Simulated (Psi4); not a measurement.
## BPH3F3: single-point calculation

BPH3F3, SMILES [BH3-][P+](F)(F)F, computed with MP2/cc-pVDZ, RHF (Psi4 1.11).

The geometry comes from this level: GFN2-xTB.

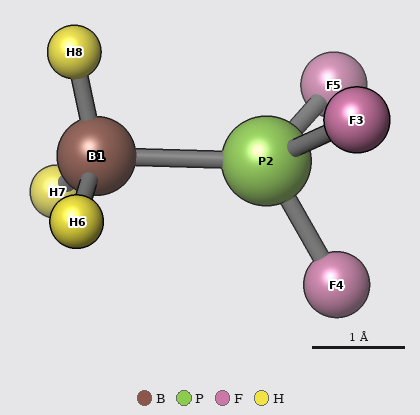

The structure as given in the input (ball-and-stick view, seen at a tilt; atoms are numbered from 1 in the order of the input). Bond lengths as drawn: B–H 1.18 Å, B–P 1.87 Å and F–P 1.59 Å.

## Input (bf3h3p.inp)
```
memory 1600 MB

molecule {
  0 1
  B     -0.083970     1.003810     0.527130
  P      0.054140    -0.646920    -0.340200
  F      0.307070    -1.992980     0.458020
  F     -1.130450    -1.236380    -1.213750
  F      1.170780    -0.931760    -1.428850
  H     -1.002970     0.881620     1.259750
  H     -0.266410     1.783920    -0.341500
  H      0.951810     1.138690     1.079400
  symmetry c1
}

set basis cc-pVDZ
set reference rhf
set scf_type df
set num_frozen_docc 9
set guess sapgau

E, wfn = energy("mp2", return_wfn=True)
print_variables()
```

Launched with:
```bash
psi4 -n 1 bf3h3p.inp bf3h3p.out
```

## The program's output
```
Psi4 1.11 release

   => Loading Basis Set <=

    Name: CC-PVDZ
    Role: ORBITAL
    Keyword: BASIS

         ---------------------------------------------------------
                                   SCF
                              RHF Reference
                        1 Threads,   1525 MiB Core
         ---------------------------------------------------------

  ==> Geometry <==

    Molecular point group: c1
    Full point group: C1

    Geometry (in Angstrom), charge = 0, multiplicity = 1:

       Center              X                  Y                   Z               Mass
    ------------   -----------------  -----------------  -----------------  -----------------
         B           -0.152914486078     1.829353981750     0.960693029659    11.009305360000
         P           -0.014804486078     0.178623981750     0.093363029659    30.973761998420
         F            0.238125513922    -1.167436018250     0.891583029659    18.998403162730
         F           -1.199394486078    -0.410836018250    -0.780186970341    18.998403162730
         F            1.101835513922    -0.106216018250    -0.995286970341    18.998403162730
         H           -1.071914486078     1.707163981750     1.693313029659     1.007825032230
         H           -0.335354486078     2.609463981750     0.092063029659     1.007825032230
         H            0.882865513922     1.964233981750     1.512963029659     1.007825032230

  Running in c1 symmetry.

  Rotational constants: A =      0.15728  B =      0.11859  C =      0.11857 [cm^-1]
  Rotational constants: A =   4715.19447  B =   3555.33992  C =   3554.73151 [MHz]
  Nuclear repulsion =  264.862160410476633

  Charge       = 0
  Multiplicity = 1
  Electrons    = 50
  Nalpha       = 25
  Nbeta        = 25

  ==> Algorithm <==

  SCF Algorithm Type is DF.
  DIIS enabled.
  MOM disabled.
  Fractional occupation disabled.
  Guess Type is SAPGAU.
  Energy threshold   = 1.00e-08
  Density threshold  = 1.00e-08
  Integral threshold = 1.00e-12

  ==> Primary Basis <==

  Basis Set: CC-PVDZ
    Blend: CC-PVDZ
    Number of shells: 41
    Number of basis functions: 89
    Number of Cartesian functions: 94
    Spherical Harmonics?: true
    Max angular momentum: 2

   => Loading Basis Set <=

    Name: (CC-PVDZ AUX)
    Role: JKFIT
    Keyword: DF_BASIS_SCF

   => Loading Basis Set <=

    Name: SAP_HELFEM_LARGE
    Role: ORBITAL
    Keyword: SAPGAU_BASIS

  ==> Integral Setup <==

  DFHelper Memory: AOs need 0.030 GiB; user supplied 1.118 GiB.
  SCF_SUBTYPE=INCORE selected. In-core MEM_DF algorithm will be used.
  Using in-core AOs.

  ==> MemDFJK: Density-Fitted J/K Matrices <==

    J tasked:                   Yes
    K tasked:                   Yes
    wK tasked:                   No
    Memory [MiB]:              1144
    Algorithm:                 Core
    Schwarz Cutoff:           1E-12
    Mask sparsity (%):       0.0505
    Fitting Condition:        1E-10

   => Auxiliary Basis Set <=

  Basis Set: (CC-PVDZ AUX)
    Blend: CC-PVDZ-JKFIT
    Number of shells: 159
    Number of basis functions: 461
    Number of Cartesian functions: 529
    Spherical Harmonics?: true
    Max angular momentum: 3

  Minimum eigenvalue in the overlap matrix is 4.6446855771E-03.
  Reciprocal condition number of the overlap matrix is 9.7825124283E-04.
    Using symmetric orthogonalization.

  ==> Pre-Iterations <==

   -------------------------------------------------------
    Irrep   Nso     Nmo     Nalpha   Nbeta   Ndocc  Nsocc
   -------------------------------------------------------
     A         89      89      25      25      25       0
   -------------------------------------------------------
    Total      89      89      25      25      25       0
   -------------------------------------------------------

  ==> Iterations <==

                           Total Energy        Delta E     RMS |[F,P]|

   @DF-RHF iter   1:  -664.81205105890058   -6.64812e+02   1.22605e-02 DIIS/ADIIS
   @DF-RHF iter   2:  -665.47470240988173   -6.62651e-01   3.71090e-03 DIIS/ADIIS
   @DF-RHF iter   3:  -665.53245353413774   -5.77511e-02   7.66870e-04 DIIS/ADIIS
   @DF-RHF iter   4:  -665.53462189867514   -2.16836e-03   3.30862e-04 DIIS/ADIIS
   @DF-RHF iter   5:  -665.53500858181246   -3.86683e-04   4.78711e-05 DIIS
   @DF-RHF iter   6:  -665.53503844667284   -2.98649e-05   9.43999e-06 DIIS
   @DF-RHF iter   7:  -665.53503959105944   -1.14439e-06   2.91105e-06 DIIS
   @DF-RHF iter   8:  -665.53503968739778   -9.63383e-08   5.37988e-07 DIIS
   @DF-RHF iter   9:  -665.53503969102678   -3.62900e-09   1.43233e-07 DIIS
   @DF-RHF iter  10:  -665.53503969125063   -2.23849e-10   3.74705e-08 DIIS
   @DF-RHF iter  11:  -665.53503969126177   -1.11413e-11   1.51486e-08 DIIS
   @DF-RHF iter  12:  -665.53503969126155    2.27374e-13   3.72776e-09 DIIS
  Energy and wave function converged.

  ==> Post-Iterations <==

    Orbital Energies [Eh]
    ---------------------

    Doubly Occupied:

       1A    -80.220156     2A    -26.376774     3A    -26.376676
       4A    -26.376660     5A     -7.739926     6A     -7.577019
       7A     -5.635119     8A     -5.635117     9A     -5.632255
      10A     -1.726160    11A     -1.665264    12A     -1.665186
      13A     -0.973194    14A     -0.834719    15A     -0.814631
      16A     -0.814611    17A     -0.744915    18A     -0.744912
      19A     -0.737814    20A     -0.697458    21A     -0.697418
      22A     -0.687724    23A     -0.524193    24A     -0.495630
      25A     -0.495594

    Virtual:

      26A      0.119764    27A      0.119817    28A      0.201808
      29A      0.229110    30A      0.269390    31A      0.269538
      32A      0.302833    33A      0.407827    34A      0.407847
      35A      0.458848    36A      0.514641    37A      0.581664
      38A      0.581683    39A      0.644324    40A      0.644465
      41A      0.680250    42A      0.810334    43A      0.810465
      44A      0.840007    45A      0.856171    46A      0.856331
      47A      0.956170    48A      1.105559    49A      1.117575
      50A      1.117697    51A      1.394452    52A      1.396085
      53A      1.396173    54A      1.492323    55A      1.508653
      56A      1.508763    57A      1.519305    58A      1.519423
      59A      1.552889    60A      1.597960    61A      1.668736
      62A      1.710192    63A      1.710264    64A      1.902038
      65A      1.902453    66A      1.979906    67A      2.349361
      68A      2.349449    69A      2.430357    70A      2.430471
      71A      2.594033    72A      2.594126    73A      2.617419
      74A      2.780400    75A      3.856768    76A      3.892175
      77A      3.892195    78A      3.897160    79A      3.897211
      80A      3.899690    81A      3.899923    82A      3.909432
      83A      3.909487    84A      4.075406    85A      4.075440
      86A      4.126641    87A      4.200558    88A      4.358322
      89A      4.358373

    Final Occupation by Irrep:
              A
    DOCC [    25 ]
    NA   [    25 ]
    NB   [    25 ]

  @DF-RHF Final Energy:  -665.53503969126155

   => Energetics <=

    Nuclear Repulsion Energy =            264.8621604104766334
    One-Electron Energy =               -1449.0161564824434208
    Two-Electron Energy =                 518.6189563807051854
    Total Energy =                       -665.5350396912615452

Computation Completed

Properties will be evaluated at   0.000000,   0.000000,   0.000000 [a0]

Properties computed using the SCF density matrix

 Multipole Moments:

 ------------------------------------------------------------------------------------
     Multipole            Electronic (a.u.)      Nuclear  (a.u.)        Total (a.u.)
 ------------------------------------------------------------------------------------

 L = 1.  Multiply by 2.5417464519 to convert [e a0] to [Debye]
 Dipole X            :          0.4775183           -0.4647674            0.0127509
 Dipole Y            :         -5.7131069            5.5682653           -0.1448417
 Dipole Z            :         -3.0010838            2.9238438           -0.0772400
 Magnitude           :                                                    0.1646442

 ------------------------------------------------------------------------------------

	total time  =          1 seconds =       0.02 minutes

  //>>>>>>>>>>>>>>>>>>>>>>>>>>>>>>>>>>>//
  //               DFMP2               //
  //<<<<<<<<<<<<<<<<<<<<<<<<<<<<<<<<<<<//

   => Loading Basis Set <=

    Name: (CC-PVDZ AUX)
    Role: RIFIT
    Keyword: DF_BASIS_MP2

	 --------------------------------------------------------
	                          DF-MP2
	      2nd-Order Density-Fitted Moller-Plesset Theory
	              RMP2 Wavefunction,   1 Threads

	 --------------------------------------------------------

   => Auxiliary Basis Set <=

  Basis Set: (CC-PVDZ AUX)
    Blend: CC-PVDZ-RI
    Number of shells: 114
    Number of basis functions: 342
    Number of Cartesian functions: 399
    Spherical Harmonics?: true
    Max angular momentum: 3

	 --------------------------------------------------------
	                 NBF =    89, NAUX =   342
	 --------------------------------------------------------
	   CLASS    FOCC     OCC    AOCC    AVIR     VIR    FVIR
	   PAIRS       9      25      16      64      64       0
	 --------------------------------------------------------

	-----------------------------------------------------------
	 ==================> DF-MP2 Energies <====================
	-----------------------------------------------------------
	 Reference Energy          =    -665.5350396912615452 [Eh]
	 Singles Energy            =      -0.0000000000000000 [Eh]
	 Same-Spin Energy          =      -0.2068477780549621 [Eh]
	 Opposite-Spin Energy      =      -0.5828407053086713 [Eh]
	 Correlation Energy        =      -0.7896884833636333 [Eh]
	 Total Energy              =    -666.3247281746251929 [Eh]
	-----------------------------------------------------------
	 ================> DF-SCS-MP2 Energies <==================
	-----------------------------------------------------------
	 SCS Same-Spin Scale       =       0.3333333333333333 [-]
	 SCS Opposite-Spin Scale   =       1.2000000000000000 [-]
	 SCS Same-Spin Energy      =      -0.0689492593516540 [Eh]
	 SCS Opposite-Spin Energy  =      -0.6994088463704055 [Eh]
	 SCS Correlation Energy    =      -0.7683581057220594 [Eh]
	 SCS Total Energy          =    -666.3033977969836315 [Eh]
	-----------------------------------------------------------

	total time  =          0 seconds =       0.00 minutes

  Variable Map:
  ----------------------------------------------------------------------------
  "CURRENT CORRELATION ENERGY"           =>      -0.789688483364
  "CURRENT ENERGY"                       =>    -666.324728174625
  "CURRENT REFERENCE ENERGY"             =>    -665.535039691262
  "CUSTOM SCS-MP2 CORRELATION ENERGY"    =>      -0.768358105722
  "CUSTOM SCS-MP2 TOTAL ENERGY"          =>    -666.303397796984
  "DD SOLVATION ENERGY"                  =>       0.000000000000
  "HF KINETIC ENERGY"                    =>     665.311516121369
  "HF POTENTIAL ENERGY"                  =>   -1330.846555812630
  "HF TOTAL ENERGY"                      =>    -665.535039691262
  "HF VIRIAL RATIO"                      =>       2.000335968286
  "MP2 CORRELATION ENERGY"               =>      -0.789688483364
  "MP2 DOUBLES ENERGY"                   =>      -0.789688483364
  "MP2 OPPOSITE-SPIN CORRELATION ENERGY" =>      -0.582840705309
  "MP2 SAME-SPIN CORRELATION ENERGY"     =>      -0.206847778055
  "MP2 SINGLES ENERGY"                   =>      -0.000000000000
  "MP2 TOTAL ENERGY"                     =>    -666.324728174625
  "NUCLEAR REPULSION ENERGY"             =>     264.862160410477
  "ONE-ELECTRON ENERGY"                  =>   -1449.016156482443
  "PCM POLARIZATION ENERGY"              =>       0.000000000000
  "PE ENERGY"                            =>       0.000000000000
  "SCF ITERATION ENERGY"                 =>    -665.535039691262
  "SCF ITERATIONS"                       =>      12.000000000000
  "SCF TOTAL ENERGY"                     =>    -665.535039691262
  "SCS-MP2 CORRELATION ENERGY"           =>      -0.768358105722
  "SCS-MP2 TOTAL ENERGY"                 =>    -666.303397796984
  "TWO-ELECTRON ENERGY"                  =>     518.618956380705

  Array Variable Map:
  ----------------------------------------------------------------------------
  "CURRENT DIPOLE"                       =>       0.012750875991 ... -0.077240042753 1 by 3
  "SCF DIPOLE"                           =>       0.012750875991 ... -0.077240042753 1 by 3
  "SCF TOTAL ENERGIES"                   =>    -664.812051058901 ... -665.535039691262 1 by 12

    Psi4 run time: 0:00:01.35
```

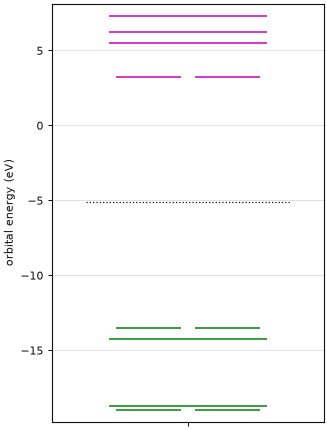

Orbital energies near the frontier (SCF reference); the dotted line parts filled from empty levels, and levels within 0.02 eV of each other stand side by side. Highest filled −13.49 eV, lowest empty 3.26 eV, 16.75 eV apart.

## Key numbers

```tsv
quantity	value
outcome	converged
total energy	−666.324728 hartree
SCF energy	−665.535040 hartree
MP2 energy	−666.324728 hartree
correlation energy	−0.789688 hartree
basis functions	89
HOMO of the SCF reference	−13.49 eV
LUMO of the SCF reference	3.26 eV
hardware	1 thread of AMD EPYC (Zen 5), 64 GiB of memory available, shared host
wall time	2.2 s
peak memory	0.27 GiB
```
